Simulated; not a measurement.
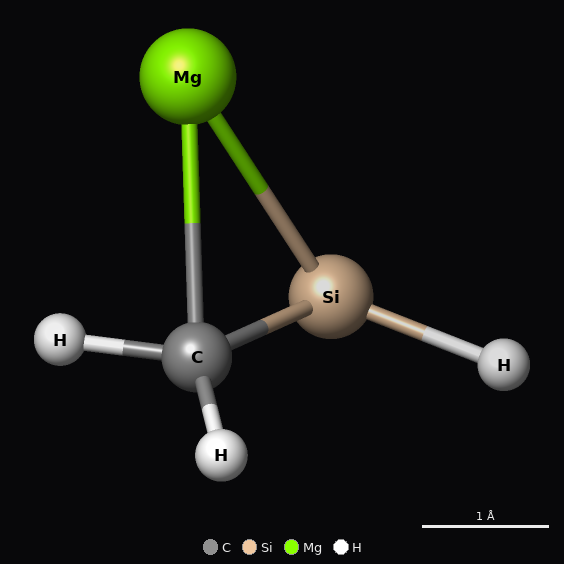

The picture comes from a calculation with the program.

The picture shows a molecular structure as a ball-and-stick model.

State: charge +1, singlet.

### Give the formula.

CH3MgSi(+), 6 atoms: 1 carbon, 3 hydrogen, 1 magnesium and 1 silicon.

### How many sets of symmetry-equivalent atoms are there?

6: 1 C, 1 Si, 1 Mg, 1 H, 1 H, 1 H.

Time and hardware: the PBE0-D4/def2-TZVP run behind this (6 atoms in its input) needed 26 s on 2 threads of Intel Xeon 6975P-C. The host was shared, so the time is rough. The program was a development build.
